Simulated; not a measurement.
CFGeO (charge +1)

Input file:

```
crystal:
  periodic: [false, false, false]
  atoms:
    - {symbol: C, position_ang: [0.810193, 0.244173, -0.198617]}
    - {symbol: F, position_ang: [-1.599217, 1.518405, 0.862394]}
    - {symbol: Ge, position_ang: [-1.604999, 0.681118, -0.623909]}
    - {symbol: O, position_ang: [1.888222, 0.076094, 0.038992]}
basis:
  gaussian:
    orbitals: def2-TZVPD
total_charge: 1
hamiltonian:
  xc: pbe0
output:
  forces: true
  orbitals: {seedname: orbitals}
```

Command:

```sh
dft run input.yaml --threads 1 --pin off --max-ram 2610MiB --events-out events.jsonl --progress --plain --runs-dir runs
```

Geometry: PBE0-D3(BJ)/def2-SVP.

The calculation used isolated molecule in a Gaussian basis; Kohn-Sham density functional theory, functional PBE0.

Question: What will maps of the electron density and electron localisation function show?

Answer: C–O (1.12 Å): ρ is about 4.4 e/Å³ halfway; the ELF peaks at about 0.85 between the atoms (a short, multiple covalent bond).
Ge–F (1.71 Å): the density is about 1.1 e/Å³ at the midpoint; the ELF peaks at about 0.80 in the valence shell of F, 0.5 Å from its nucleus, and is about 0.20 at the midpoint.

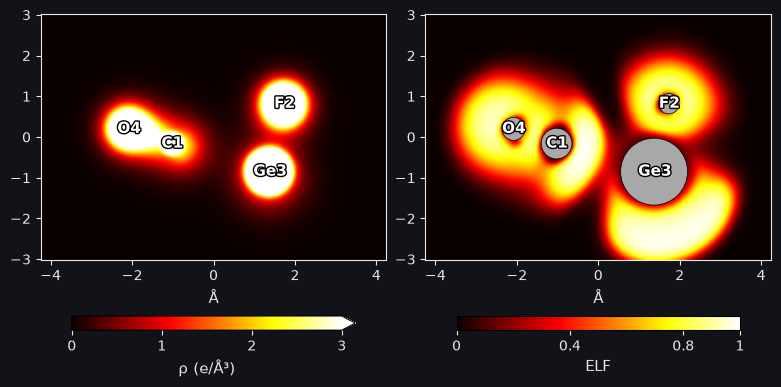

Computed electron density and electron localisation function on the molecular plane, in this order. Grey discs cover the atomic cores in the ELF map. 

Run time: the run behind this (4 atoms in its input) took 14 s of wall time on one thread of AMD EPYC (Zen 3). The host was shared, so the time is rough. The program was a development build.
